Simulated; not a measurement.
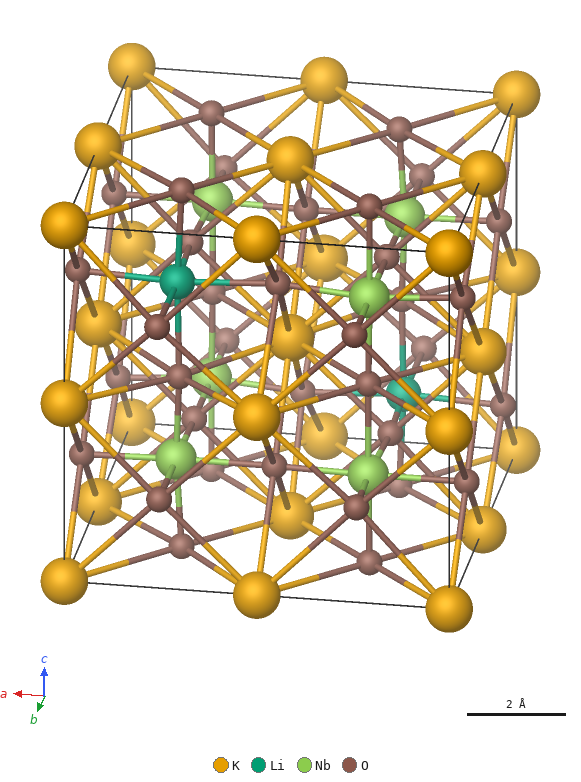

*The input geometry (ball-and-stick view of the cell of the calculation, seen at an oblique angle).*

# K$_{8}$Li$_{2}$Nb$_{6}$O$_{24}$: single-point calculation (part 1 of 2)

K$_{8}$Li$_{2}$Nb$_{6}$O$_{24}$ (defect cell, 40 atoms in the cell), computed with DFT, HSE06, PAW, plane waves (unnamed code).

## Input file
```yaml
crystal:
  lattice:
    - [7.972960, 0.000000, 0.000000]
    - [0.000000, 7.972960, 0.000000]
    - [0.000000, 0.000000, 7.972960]
  atoms:
    - { symbol: K, position: [0.999897, 0.999371, 0.999816] }
    - { symbol: K, position: [0.999967, 0.999363, 0.499744] }
    - { symbol: K, position: [0.999882, 0.499450, 0.999645] }
    - { symbol: K, position: [0.999961, 0.499183, 0.499572] }
    - { symbol: K, position: [0.499891, 0.999451, 0.999741] }
    - { symbol: K, position: [0.499910, 0.999387, 0.499721] }
    - { symbol: K, position: [0.500246, 0.499551, 0.999754] }
    - { symbol: K, position: [0.499917, 0.499397, 0.499662] }
    - { symbol: Li, position: [0.249850, 0.249453, 0.249824] }
    - { symbol: Li, position: [0.750058, 0.749299, 0.749710] }
    - { symbol: Nb, position: [0.246070, 0.253368, 0.749992] }
    - { symbol: Nb, position: [0.253922, 0.749488, 0.245852] }
    - { symbol: Nb, position: [0.250147, 0.753381, 0.745846] }
    - { symbol: Nb, position: [0.749710, 0.245452, 0.253470] }
    - { symbol: Nb, position: [0.746045, 0.249124, 0.753544] }
    - { symbol: Nb, position: [0.753887, 0.745447, 0.249642] }
    - { symbol: O, position: [0.262059, 0.242909, 0.989491] }
    - { symbol: O, position: [0.256509, 0.237769, 0.510362] }
    - { symbol: O, position: [0.250187, 0.753240, 0.001483] }
    - { symbol: O, position: [0.253915, 0.749597, 0.501496] }
    - { symbol: O, position: [0.749808, 0.245486, 0.997947] }
    - { symbol: O, position: [0.745877, 0.249231, 0.497881] }
    - { symbol: O, position: [0.738107, 0.755786, 0.010083] }
    - { symbol: O, position: [0.743386, 0.761105, 0.489208] }
    - { symbol: O, position: [0.989288, 0.261003, 0.242956] }
    - { symbol: O, position: [0.001726, 0.249400, 0.753883] }
    - { symbol: O, position: [0.998221, 0.749315, 0.245769] }
    - { symbol: O, position: [0.010614, 0.737624, 0.756359] }
    - { symbol: O, position: [0.510171, 0.256114, 0.237793] }
    - { symbol: O, position: [0.501719, 0.253044, 0.749758] }
    - { symbol: O, position: [0.498234, 0.745811, 0.249681] }
    - { symbol: O, position: [0.489660, 0.742624, 0.761459] }
    - { symbol: O, position: [0.242945, 0.988921, 0.261437] }
    - { symbol: O, position: [0.246344, 0.997760, 0.749876] }
    - { symbol: O, position: [0.238237, 0.509977, 0.256696] }
    - { symbol: O, position: [0.250059, 0.497708, 0.746007] }
    - { symbol: O, position: [0.753489, 0.001062, 0.249573] }
    - { symbol: O, position: [0.756997, 0.009745, 0.737849] }
    - { symbol: O, position: [0.749863, 0.501058, 0.253482] }
    - { symbol: O, position: [0.761826, 0.488753, 0.742791] }
  symmetry: { detect: false }
kpoints:
  mp_grid: { grid: [1, 1, 1], shift: [0.25, 0.25, 0.25] }
hamiltonian:
  xc: hse06
scf:
  occupations: { method: fermi_dirac, width: 0.01 }
output:
  forces: true
  eigenvalues: true
  populations: true
  eigenstates: { kpoints: [[0.25, 0.25, 0.25]], e_range: [-6.0, 6.0], localisation: true }
  write_density: true
  write_potential: true
  elf: true
  volumetric_format: npy
```

Run as:
```bash
dft run in.yaml --threads 8 --pin off --max-ram 13300MiB --runs-dir r --events-out ev --progress --plain
```

## Log
```
Pseudopotentials: kind: paw
Functional definition: HSE06
  parameter a = 0.25
  parameter omega = 0.11/bohr
  exchange = pbe_x - a*pbe_x_sr(omega) + a*exact_x_sr(omega)
  correlation = pbe_c
Crystal: 40 atoms, lattice volume = 506.826 Å³
Basis set: ecut = 420 eV, 9843 PW (Γ), exchange–correlation on 108×108×108 points (8 copies of the dense FFT grid, shifted against one another)
Bands: 190, of which v1, the nominal top of the filled ones, is band 150 counted from 1 (149 counted from 0)
Symmetry: 1 space group operations
k-points: 1
Non-local potential: K, projectors of the file, l = 0: 3, l = 1: 2, l = 2: 2
Non-local potential: Li, projectors of the file, l = 0: 3, l = 1: 2, l = 2: 1
Non-local potential: Nb, projectors of the file, l = 0: 3, l = 1: 2, l = 2: 2, l = 3: 1
Non-local potential: O, projectors of the file, l = 0: 2, l = 1: 2, l = 2: 1
PAW form: soft (Blöchl's): semilocal exchange-correlation on the pseudo side does not see the compensation charge
PAW frozen core: K, regenerated for the run's functional, and the local potential with it (the file was generated under x = pbe(κ = 0.804, μ = 0.2195149727645171), c = pbe(β = 0.06672455060314922))
PAW frozen core: Nb, regenerated for the run's functional, and the local potential with it (the file was generated under x = pbe(κ = 0.804, μ = 0.2195149727645171), c = pbe(β = 0.06672455060314922))
PAW frozen core: O, regenerated for the run's functional, and the local potential with it (the file was generated under x = pbe(κ = 0.804, μ = 0.2195149727645171), c = pbe(β = 0.06672455060314922))
PAW one-centre angular grid: K, 110 points (default); XC on 64 Gauss nodes
PAW one-centre angular grid: Li, 110 points (default); XC on 96 Gauss nodes
PAW one-centre angular grid: Nb, 590 points (default); XC on 64 Gauss nodes
PAW one-centre angular grid: O, 110 points (default); XC on 96 Gauss nodes
Initial density: superposition of atomic densities (neutral atoms: chi_scale 0, normalization atom), corrected by the library's trained network
Initial wavefunctions: pseudopotential atomic-orbital guess
Functional: x = pbe(κ = 0.804, μ = 0.2195149727645171), c = pbe(β = 0.06672455060314922), warm-up for x = pbe(κ = 0.804, μ = 0.2195149727645171) + 0.25 (exact − pbe) at short range (hse, ω = 0.20786987370883472 Å⁻¹), c = pbe(β = 0.06672455060314922); HSE06 as pw.x's `hse` composes it (authors' and Libxc's form: `xc: wpbeh`)
SCF iter   1: F=—  HF=-53660.989660 eV  |F-HF|=—  |Δ(HF+E_count)|=         —  Δρ=1.31e-2  dr2=2.89e-1  ethr=1.77e-3  ⟨swp⟩=20.0  Hψ=930  notcnv=3
preconditioner: auto → none  [insulator: Δε(μ)=0.038 eV  Ē_g=12.642 eV  σ=0.010 eV  W_gap=0.51  n_scr=146 (ndim 8)  ℏωp=25.1 eV  f_vac=0.014  D(μ)=126.45/eV (n_scr^D=2552)]
SCF iter   2: F=—  HF=-53661.020258 eV  |F-HF|=—  |Δ(HF+E_count)|=   3.06e-2  Δρ=1.61e-2  dr2=1.35e0  ethr=9.63e-5  ⟨swp⟩=14.0  Hψ=532  notcnv=0
preconditioner: auto → Kerker (q_TF=auto, 2.500 Å⁻¹)  [metal: Δε(μ)=0.004 eV  Ē_g=12.738 eV  σ=0.010 eV  W_gap=0.09  n_scr=146 (ndim 8)  ℏωp=25.1 eV  f_vac=0.013  D(μ)=114.76/eV (n_scr^D=2204)]
SCF iter   3: F=—  HF=-53660.978550 eV  |F-HF|=—  |Δ(HF+E_count)|=   4.17e-2  Δρ=1.68e-2  dr2=1.59e0  ethr=9.63e-5  ⟨swp⟩=8.0  Hψ=485  notcnv=0
SCF iter   4: F=—  HF=-53660.939326 eV  |F-HF|=—  |Δ(HF+E_count)|=   3.92e-2  Δρ=1.27e-2  dr2=1.36e0  ethr=9.63e-5  ⟨swp⟩=2.0  Hψ=380  notcnv=0
SCF iter   5: F=—  HF=-53660.918535 eV  |F-HF|=—  |Δ(HF+E_count)|=   2.08e-2  Δρ=4.71e-3  dr2=1.60e-1  ethr=9.63e-5  ⟨swp⟩=2.0  Hψ=380  notcnv=0
SCF iter   6: F=—  HF=-53660.917478 eV  |F-HF|=—  |Δ(HF+E_count)|=   1.06e-3  Δρ=3.71e-3  dr2=1.04e-1  ethr=5.33e-5  ⟨swp⟩=2.0  Hψ=376  notcnv=0
SCF iter   7: F=—  HF=-53660.915065 eV  |F-HF|=—  |Δ(HF+E_count)|=   2.41e-3  Δρ=1.49e-3  dr2=1.04e-2  ethr=3.47e-5  ⟨swp⟩=2.0  Hψ=368  notcnv=0
SCF iter   8: F=—  HF=-53660.914992 eV  |F-HF|=—  |Δ(HF+E_count)|=   7.31e-5  Δρ=2.07e-3  dr2=1.89e-2  ethr=3.48e-6  ⟨swp⟩=3.0  Hψ=368  notcnv=0  defer=9
SCF iter   9: F=—  HF=-53660.914692 eV  |F-HF|=—  |Δ(HF+E_count)|=   2.99e-4  Δρ=1.71e-3  dr2=2.14e-2  ethr=3.48e-6  ⟨swp⟩=8.0  Hψ=379  notcnv=0  defer=1
SCF iter  10: F=—  HF=-53660.914784 eV  |F-HF|=—  |Δ(HF+E_count)|=   9.20e-5  Δρ=1.70e-3  dr2=2.22e-2  ethr=3.48e-6  ⟨swp⟩=2.0  Hψ=353  notcnv=0
SCF iter  11: F=—  HF=-53660.914446 eV  |F-HF|=—  |Δ(HF+E_count)|=   3.38e-4  Δρ=8.93e-4  dr2=6.50e-3  ethr=3.48e-6  ⟨swp⟩=2.0  Hψ=348  notcnv=0
SCF iter  12: F=—  HF=-53660.914355 eV  |F-HF|=—  |Δ(HF+E_count)|=   9.09e-5  Δρ=7.73e-4  dr2=3.77e-3  ethr=2.17e-6  ⟨swp⟩=2.0  Hψ=344  notcnv=0
SCF iter  13: F=—  HF=-53660.914247 eV  |F-HF|=—  |Δ(HF+E_count)|=   1.08e-4  Δρ=2.96e-4  dr2=4.64e-4  ethr=1.26e-6  ⟨swp⟩=5.0  Hψ=350  notcnv=0  defer=1
SCF iter  14: F=—  HF=-53660.914233 eV  |F-HF|=—  |Δ(HF+E_count)|=   1.48e-5  Δρ=2.49e-4  dr2=6.10e-4  ethr=1.55e-7  ⟨swp⟩=19.0  Hψ=371  notcnv=0
SCF iter  15: F=—  HF=-53660.914229 eV  |F-HF|=—  |Δ(HF+E_count)|=   3.64e-6  Δρ=1.68e-4  dr2=2.41e-4  ethr=1.55e-7  ⟨swp⟩=2.0  Hψ=344  notcnv=0
SCF iter  16: F=—  HF=-53660.914227 eV  |F-HF|=—  |Δ(HF+E_count)|=   2.17e-6  Δρ=9.47e-5  dr2=4.47e-5  ethr=8.04e-8  ⟨swp⟩=2.0  Hψ=344  notcnv=0
SCF iter  17: F=—  HF=-53660.914228 eV  |F-HF|=—  |Δ(HF+E_count)|=   1.63e-6  Δρ=1.33e-4  dr2=1.53e-4  ethr=1.49e-8  ⟨swp⟩=2.0  Hψ=344  notcnv=0  recentre
SCF iter  18: F=—  HF=-53660.914228 eV  |F-HF|=—  |Δ(HF+E_count)|=   7.32e-7  Δρ=1.27e-4  dr2=1.37e-4  ethr=1.49e-8  ⟨swp⟩=2.0  Hψ=344  notcnv=0
SCF iter  19: F=—  HF=-53660.914227 eV  |F-HF|=—  |Δ(HF+E_count)|=   4.92e-7  Δρ=7.13e-5  dr2=3.63e-5  ethr=1.49e-8  ⟨swp⟩=2.0  Hψ=344  notcnv=0
SCF iter  20: F=—  HF=-53660.914227 eV  |F-HF|=—  |Δ(HF+E_count)|=   7.23e-9  Δρ=4.16e-5  dr2=8.82e-6  ethr=1.21e-8  ⟨swp⟩=2.0  Hψ=344  notcnv=0
Initial density: handed on by an earlier stage of this run
Initial wavefunctions: those handed on with the density
Functional: x = pbe(κ = 0.804, μ = 0.2195149727645171) + 0.25 (exact − pbe) at short range (hse, ω = 0.20786987370883472 Å⁻¹), c = pbe(β = 0.06672455060314922); HSE06 as pw.x's `hse` composes it (authors' and Libxc's form: `xc: wpbeh`)
Exchange kernel: α = 0.2500, screened, ω = 0.2079 Å⁻¹, Wigner–Seitz truncation, v(0) = 776.4164 eV·Å³, q-mesh 1×1×1, nearest image of the exchange supercell L = 7.97 Å, pair-density grid 40×40×40, without the augmentation charges, whose exchange is taken in its separable form (sized by the pseudopotential files, 54×54×54 at the most)
Frozen-core exchange: fock
preconditioner: auto → Kerker (q_TF=auto, 2.500 Å⁻¹)  [metal: Δε(μ)=0.003 eV  Ē_g=14.999 eV  σ=0.010 eV  W_gap=0.07  n_scr=146 (ndim 8)  ℏωp=25.1 eV  f_vac=0.012  D(μ)=99.55/eV (n_scr^D=1838)]
hybrid outer 1: dexx = +2.017e-1 eV, tail = 1.20e-1 eV
preconditioner: auto → Kerker (q_TF=auto, 2.500 Å⁻¹)  [metal: Δε(μ)=0.013 eV  Ē_g=14.814 eV  σ=0.010 eV  W_gap=0.32  n_scr=146 (ndim 8)  ℏωp=25.1 eV  f_vac=0.014  D(μ)=89.68/eV (n_scr^D=1550)]
hybrid outer 2: dexx = +1.959e-2 eV, tail = 9.22e-2 eV, Δε = 4.84e-2 eV (about 6.22e-2 eV left of the loop's levels), ΔF = 9.50e-2 eV/Å (tail 4.14e-1)
preconditioner: auto → none  [insulator: Δε(μ)=0.293 eV  Ē_g=14.805 eV  σ=0.010 eV  W_gap=1.00  n_scr=146 (ndim 8)  ℏωp=25.1 eV  f_vac=0.014  D(μ)=0.00/eV (n_scr^D=0)]
Mixer restart at iter 27: flushing history
hybrid outer 1: dexx = +3.111e-1 eV, tail = 5.34e-3 eV
preconditioner: auto → none  [insulator: Δε(μ)=0.394 eV  Ē_g=14.806 eV  σ=0.010 eV  W_gap=1.00  n_scr=146 (ndim 8)  ℏωp=25.1 eV  f_vac=0.014  D(μ)=0.00/eV (n_scr^D=0)]
Mixer restart at iter 9: flushing history
Mixer restart at iter 20: flushing history
Mixer restart at iter 31: flushing history
hybrid outer 2: dexx = +5.126e-1 eV, tail = inf eV, Δε = 5.97e-2 eV (about 4.52e-2 eV left of the loop's levels), ΔF = 1.99e-1 eV/Å (tail inf)
preconditioner: auto → none  [insulator: Δε(μ)=0.441 eV  Ē_g=14.805 eV  σ=0.010 eV  W_gap=1.00  n_scr=146 (ndim 8)  ℏωp=25.1 eV  f_vac=0.014  D(μ)=0.00/eV (n_scr^D=0)]
hybrid outer 3: dexx = +7.594e-2 eV, tail = inf eV, Δε = 4.23e-2 eV (about 5.12e-3 eV left of the loop's levels), ΔF = 5.92e-2 eV/Å (tail inf)
preconditioner: auto → none  [insulator: Δε(μ)=0.452 eV  Ē_g=14.805 eV  σ=0.010 eV  W_gap=1.00  n_scr=146 (ndim 8)  ℏωp=25.1 eV  f_vac=0.014  D(μ)=0.00/eV (n_scr^D=0)]
Mixer restart at iter 32: flushing history
hybrid outer 4: dexx = +1.358e-5 eV, tail = 2.29e-6 eV, Δε = 4.64e-4 eV (about 6.44e-4 eV left of the loop's levels), ΔF = 3.02e-3 eV/Å (tail 6.25e-2)
Mixer restart at iter 12: flushing history
hybrid outer 5: dexx = +1.238e-6 eV, tail = 7.39e-8 eV, Δε = 1.75e-4 eV (about 3.00e-4 eV left of the loop's levels), ΔF = 4.93e-4 eV/Å (tail 4.01e-3)
SCF iter  12: F=—  HF=-53669.106851 eV  |F-HF|=—  |Δ(HF+E_count)|=  4.37e-11  Δρ=1.63e-7  dr2=2.29e-10  ethr=3.95e-12 (applied; sched 1.00e-12)  ⟨swp⟩=4.0  Hψ=343  notcnv=0
SCF iter  13: F=—  HF=-53669.106851 eV  |F-HF|=—  |Δ(HF+E_count)|=  5.82e-11  Δρ=1.41e-7  dr2=1.68e-10  ethr=3.95e-12 (applied; sched 1.00e-12)  ⟨swp⟩=4.0  Hψ=343  notcnv=0
SCF iter  14: F=—  HF=-53669.106851 eV  |F-HF|=—  |Δ(HF+E_count)|=  7.28e-12  Δρ=1.75e-7  dr2=3.04e-10  ethr=3.92e-12 (applied; sched 1.00e-12)  ⟨swp⟩=2.0  Hψ=340  notcnv=0
SCF iter  15: F=—  HF=-53669.106851 eV  |F-HF|=—  |Δ(HF+E_count)|=  2.18e-11  Δρ=1.02e-7  dr2=1.07e-10  ethr=3.95e-12 (applied; sched 1.00e-12)  ⟨swp⟩=4.0  Hψ=343  notcnv=0
SCF iter  16: F=—  HF=-53669.106851 eV  |F-HF|=—  |Δ(HF+E_count)|=  2.18e-11  Δρ=8.02e-8  dr2=5.68e-11  ethr=3.92e-12 (applied; sched 1.00e-12)  ⟨swp⟩=2.0  Hψ=340  notcnv=0
SCF iter  17: F=—  HF=-53669.106851 eV  |F-HF|=—  |Δ(HF+E_count)|=  2.18e-11  Δρ=6.73e-8  dr2=4.02e-11  ethr=3.95e-12 (applied; sched 1.00e-12)  ⟨swp⟩=4.0  Hψ=343  notcnv=0
```

The HSE06 single point behind this (40 atoms in its input) took 5.9 min on 8 threads of Intel Xeon Platinum 8375C. The host was shared, so the time is rough. The unnamed code was a development build.
